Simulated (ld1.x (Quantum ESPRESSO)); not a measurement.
# Pseudopotential generation for Pb: TM, LDA (PZ)

Task: generate the file, and judge it by its errors in other configurations, its logarithmic derivatives, its ghosts and its cutoff.

Program: ld1.x (Quantum ESPRESSO) 7.5. Reference atom: LDA (PZ), scalar-relativistic, spherical and spin-unpolarised. All values are calculated.

## (1) The design

Typed settings, in words:

- element: lead (Pb, Z = 82)
- type: norm-conserving Troullier–Martins (Kleinman–Bylander form)
- frozen core: [Kr] 4d10 4f14
- valence charge: 22
- reference configuration: 5s2 5p6 5d10 6s1 6p3
- partial waves: 5s (bound): rc 1.35 bohr; 5p (bound): rc 1.25 bohr; 5d (bound): rc 1.65 bohr
- occupied shells without a wave: 6p, 6s
- local potential: the d channel
- core correction: a·sin(br)/r model core inside 0.95 bohr

An earlier all-electron run gives the scale for the radii.

All-electron outer shells of the reference configuration (LDA (PZ), scalar-relativistic, ld1.x):

```tsv
shell	level (eV)	outermost node (bohr)	outermost maximum (bohr)
4d	-403.77	0.19	0.39
5s	-146.23	0.45	0.78
4f	-135.08	–	0.35
5p	-87.76	0.49	0.88
5d	-22.97	0.52	1.07
6s	-13.44	1.01	1.95
6p	-4.41	1.18	2.57
```

## (2) Generation

Contents of Pb.in:

```
 &input
   title='Pb', zed=82., rel=1, dft='PZ', iswitch=3,
   config='[Xe] 4f14 5d10 6s1 6p3',
   nld=3, rlderiv=1.80, eminld=-13.0, emaxld=5.0, deld=0.04
 /
 &inputp
   pseudotype=2, tm=.true., lloc=2,
   nlcc=.true., rcore=0.95,
   file_pseudopw='Pb.UPF', file_wfcaegen='ae.wfc', file_wfcncgen='nc.wfc', file_beta='beta', file_chi='chi'
 /
3
5S  1  0   2.00   0.00  1.35  1.35  0.0
5P  2  1   6.00   0.00  1.25  1.25  0.0
5D  3  2  10.00   0.00  1.65  1.65  0.0
 &test
   configts(1)='5s2 5p6 5d10 6s1 6p3'
 /
```

Started as:

```console
$ ld1.x < Pb.in > Pb.out
```

What the program wrote to Pb.out (without the banner and most projector matrices):

```text
     Program LD1 v.7.5
     --------------------------- All-electron run ----------------------------

     Pb
     scalar relativistic calculation

     atomic number is 82.00
     dft =PZ   lsd =0 sic =0 latt =0  beta=0.20 tr2=1.0E-14
     Exchange-correlation= PZ
                           (   1   1   0   0   0   0   0)
     mesh =1281 r(mesh) =  98.81810 a.u. xmin = -7.00 dx = 0.01250
     1 Ry =  13.60569312 eV, c = 137.03599908

     n l     nl                  e(Ry)          e(Ha)          e(eV)
     1 0     1S 1( 2.00)     -6473.1107     -3236.5553    -88071.1572
     2 0     2S 1( 2.00)     -1157.9893      -578.9947    -15755.2474
     2 1     2P 1( 6.00)      -993.5331      -496.7666    -13517.7071
     3 0     3S 1( 2.00)      -278.0530      -139.0265     -3783.1042
     3 1     3P 1( 6.00)      -230.9138      -115.4569     -3141.7418
     4 0     4S 1( 2.00)       -62.9996       -31.4998      -857.1535
     4 1     4P 1( 6.00)       -47.5500       -23.7750      -646.9508
     3 2     3D 1(10.00)      -182.7970       -91.3985     -2487.0799
     5 0     5S 1( 2.00)       -10.7479        -5.3739      -146.2325
     5 1     5P 1( 6.00)        -6.4500        -3.2250       -87.7561
     4 2     4D 1(10.00)       -29.6766       -14.8383      -403.7700
     4 3     4F 1(14.00)        -9.9282        -4.9641      -135.0803
     5 2     5D 1(10.00)        -1.6885        -0.8442       -22.9725
     6 0     6S 1( 1.00)        -0.9878        -0.4939       -13.4393
     6 1     6P 1( 3.00)        -0.3244        -0.1622        -4.4143

     final scf error:  8.6E-15 reached in  25 iterations

     Etot =  -41740.751867 Ry,  -20870.375933 Ha, -567911.860619 eV

     Ekin =   47182.726369 Ry,   23591.363185 Ha,  641953.695686 eV
     Encl = -104240.760389 Ry,  -52120.380195 Ha,-1418267.796760 eV
     Eh   =   16067.570521 Ry,    8033.785260 Ha,  218610.433734 eV
     Exc  =    -750.288367 Ry,    -375.144184 Ha,  -10208.193279 eV

     normalization and overlap integrals

     s(1S/1S) =  1.000000  <r> =   0.0161  <r2> =    0.0004  r(max) =   0.0099
     s(2S/2S) =  1.000000  <r> =   0.0676  <r2> =    0.0054  r(max) =   0.0575
     s(2P/2P) =  1.000000  <r> =   0.0615  <r2> =    0.0046  r(max) =   0.0476
     s(3S/3S) =  1.000000  <r> =   0.1746  <r2> =    0.0349  r(max) =   0.1622
     s(3P/3P) =  1.000000  <r> =   0.1766  <r2> =    0.0362  r(max) =   0.1622
     s(4S/4S) =  1.000000  <r> =   0.3845  <r2> =    0.1668  r(max) =   0.3609
     s(4P/4P) =  1.000000  <r> =   0.4103  <r2> =    0.1912  r(max) =   0.3842
     s(3D/3D) =  1.000000  <r> =   0.1600  <r2> =    0.0299  r(max) =   0.1311
     s(5S/5S) =  1.000000  <r> =   0.8524  <r2> =    0.8142  r(max) =   0.7833
     s(5P/5P) =  1.000000  <r> =   0.9759  <r2> =    1.0747  r(max) =   0.8766
     s(4D/4D) =  1.000000  <r> =   0.4312  <r2> =    0.2146  r(max) =   0.3890
     s(4F/4F) =  1.000000  <r> =   0.4539  <r2> =    0.2467  r(max) =   0.3476
     s(5D/5D) =  1.000000  <r> =   1.2995  <r2> =    1.9663  r(max) =   1.0707
     s(6S/6S) =  1.000000  <r> =   2.2677  <r2> =    5.8318  r(max) =   1.9509
     s(6P/6P) =  1.000000  <r> =   3.2044  <r2> =   11.9034  r(max) =   2.5684

     ------------------------ End of All-electron run ------------------------

     --------------------- Generating NC pseudopotential ---------------------

      Generating local pot.: lloc=2, matching radius rcloc =   1.6500

      Computing core charge for nlcc:

       r > 0.96 : true rho core
       r < 0.96 : rho core = a sin(br)/r    a=   8.52  b=   2.91

      Integrated core pseudo-charge :   7.22

      Wfc   5S  rcut= 1.341  Using Troullier-Martins method

      Wfc   5P  rcut= 1.244  Using Troullier-Martins method

     ------------------- End of pseudopotential generation -------------------

     [... the all-electron block is printed once more ...]


     Computing logarithmic derivative in   1.79868
     Computing logarithmic derivative in   1.79868
     Computing the partial wave expansion
     R is outside the sphere for l=    0 j= 0.00
     R is outside the sphere for l=    1 j= 0.00
       no projector for channel:   2

     ---------------------- Testing the pseudopotential ----------------------

     Pb
     scalar relativistic calculation

     atomic number is 82.00   valence charge is 22.00
     dft =PZ   lsd =0 sic =0 latt =0  beta=0.20 tr2=1.0E-14
     mesh =1281 r(mesh) =  98.81810 xmin = -7.00 dx = 0.01250

     n l     nl             e AE (Ry)        e PS (Ry)    De AE-PS (Ry)
     1 0     5S   1( 2.00)      -10.74789      -10.74788       -0.00001
     2 1     5P   1( 6.00)       -6.44995       -6.45000        0.00005
     3 2     5D   1(10.00)       -1.68845       -1.68846        0.00001
     2 0     6S   1( 1.00)       -0.98777       -0.91414       -0.07362  !
     3 1     6P   1( 3.00)       -0.32444       -0.31265       -0.01179  !

     eps = 9.5E-15  iter = 17

     Etot =  -41740.751867 Ry,  -20870.375933 Ha, -567911.860619 eV
     Etotps =  -393.896507 Ry,    -196.948253 Ha,   -5359.234996 eV

     Ekin =     117.002380 Ry,      58.501190 Ha,    1591.898474 eV
     Encl =    -786.938370 Ry,    -393.469185 Ha,  -10706.841963 eV
     Ehrt =     315.767320 Ry,     157.883660 Ha,    4296.233259 eV
     Ecxc =     -42.680396 Ry,     -21.340198 Ha,    -580.696374 eV
     (Ecc =      -6.642566 Ry,      -3.321283 Ha,     -90.376715 eV)
     Epseu=       2.952559 Ry,       1.476279 Ha,      40.171608 eV

     ---------------------- End of pseudopotential test ----------------------
```

Wall time 2.9 s (1 thread, shared host). (Generation and the later configuration tests together.)

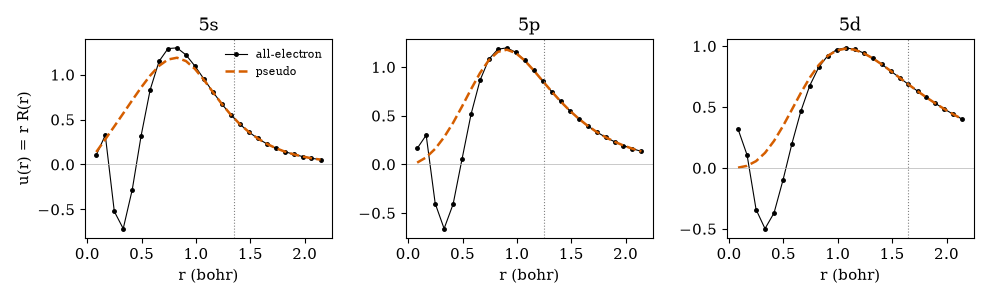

All-electron and pseudo partial waves (5s, 5p, 5d), with the matching radii dotted. The curves join 26 sampled radii, too few to resolve the innermost nodes.

(Part 1 of 2 ends here.)
